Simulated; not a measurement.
# revPBE/STO-3G run of CHNS (isothiocyanic acid)

What is the electronic atomisation energy of CHNS (isothiocyanic acid) at revPBE/STO-3G? 

The results are computed with an electronic-structure code.

62 further runs of the same task are left out: 2 that didn't finish, 60 set aside as unsound or not needed.

## (1) The system as given

CHNS has 4 atoms, charge 0, and is taken as a singlet. As SMILES, `N=C=S`. Geometry: relaxed at PBE0-D4/def2-TZVP.

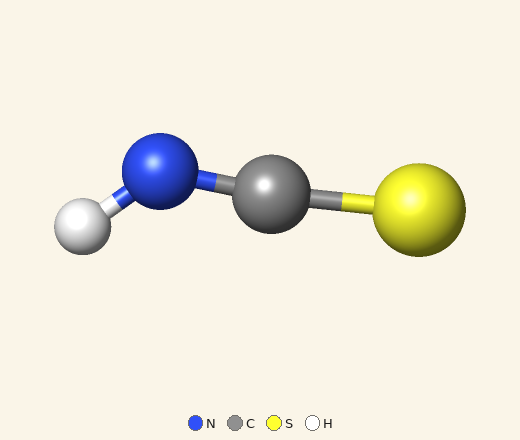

The structure, seen from a chosen angle (nitrogen blue, carbon grey, sulfur yellow, hydrogen white).

## (2) The energy at revPBE/STO-3G

Contents of molecule.yaml:

```yaml
crystal:
  periodic: [false, false, false]
  atoms:
    - symbol: N
      position_ang: [-0.250070, 0.634650, -0.475270]
    - symbol: C
      position_ang: [0.306250, -0.206190, 0.170680]
    - symbol: S
      position_ang: [1.162880, -1.237190, 0.975330]
    - symbol: H
      position_ang: [-1.219070, 0.808720, -0.670740]
basis:
  gaussian:
    orbitals: STO-3G
hamiltonian:
  xc: {name: revPBE}
accuracy: high
```

Launch:

```
dft run molecule.yaml --threads 1 --pin off --max-ram 3480MiB --events-out events.jsonl --progress --plain --runs-dir runs
```

Log:

```text
Warning: RAYON_NUM_THREADS=1 ignored (pool sized by the plan → 1); use --threads N
Functional definition: revPBE
  name "revPBE"
  parameter kappa = 1.245
  parameter beta = 0.06672455060314922
  exchange = pbe_x(kappa = kappa, mu = beta*pi^2/3)
  correlation = pbe_c(beta = beta)
347 factors; integrals over basis functions are off by at most 2.3e-8 eV
mean field evaluation 1: about -13221.3697 eV, gradient 2.0e1 eV
mean field evaluation 2: about -13204.9976 eV, gradient 8.2e1 eV
mean field evaluation 4: about -13222.5397 eV, gradient 2.7e0 eV
mean field evaluation 8: about -13222.4981 eV, gradient 4.4e-2 eV
mean field evaluation 16: about -13222.4981 eV, gradient 2.2e-8 eV
mean field -13222.49811185 eV, -485.9178430795 hartree, gradient 2.5e-8 eV, S^2 0.000000; 0 other end points of the search recorded, 0 dependent functions left out
reference -13222.49811372 eV, -485.9178431482 hartree; 15, 15 occupied and 5, 5 virtual orbitals, 347 factors
Total energy: -13222.49811372 eV, -485.9178431482 hartree
```

It took 0.97 s on 1 thread of Arm Neoverse V1, shared host; peak memory 0.09 GiB.

## (3) The C atom at the same level

Contents of job.yaml:

```yaml
basis:
  gaussian: {orbitals: STO-3G}
crystal:
  periodic: [false, false, false]
  atoms:
    - {symbol: C, position_ang: [0.000000, 0.000000, 0.000000]}
magnetization: {spin_polarized: true, initial_magnetization: 2}
hamiltonian: {xc: {name: revPBE}}
accuracy: high
```

Run the same way, it converges to -37.33887 Eh (log not shown).

## (4) The H atom

Contents of input.yaml:

```yaml
crystal:
  periodic: [false, false, false]
  atoms:
    - {symbol: H, position_ang: [0.000000, 0.000000, 0.000000]}
basis:
  gaussian:
    orbitals: STO-3G
magnetization:
  spin_polarized: true
  initial_magnetization: 1
hamiltonian:
  xc: {name: revPBE}
accuracy: high
```

Run the same way, it converges to -0.47010 Eh (log not shown).

## (5) The N atom, same level

Contents of input.yaml:

```yaml
basis:
  gaussian: {orbitals: STO-3G}
crystal:
  periodic: [false, false, false]
  atoms:
    - {symbol: N, position_ang: [0.000000, 0.000000, 0.000000]}
magnetization: {spin_polarized: true, initial_magnetization: 3}
hamiltonian: {xc: {name: revPBE}}
accuracy: high
```

Run the same way, it converges to -53.87487 Eh (log not shown).

## (6) The S atom

Contents of run.yaml:

```yaml
crystal:
  periodic: [false, false, false]
  atoms:
    - symbol: S
      position_ang: [0.000000, 0.000000, 0.000000]
basis:
  gaussian:
    orbitals: STO-3G
accuracy: high
hamiltonian:
  xc: {name: revPBE}
total_charge: 0
magnetization:
  spin_polarized: true
  initial_magnetization: 2
```

Run the same way, it converges to -393.59399 Eh (log not shown).

## (7) Results

At revPBE/STO-3G:

| quantity | value |
| --- | --- |
| molecule: total energy | -485.91784 Eh |
| C atom: total energy | -37.33887 Eh |
| C atom: ⟨S²⟩ | 2.000 |
| H atom: total energy | -0.47010 Eh |
| H atom: ⟨S²⟩ | 0.750 |
| N atom: total energy | -53.87487 Eh |
| N atom: ⟨S²⟩ | 3.750 |
| S atom: total energy | -393.59399 Eh |
| S atom: ⟨S²⟩ | 2.000 |
| electronic atomisation energy | 17.416 eV |

**Reading.** Taking the molecule apart into free atoms costs 17.42 eV (402 kcal/mol), before zero-point energy and without spin-orbit coupling. In a minimal basis such a difference can be off by several eV, whatever the method.
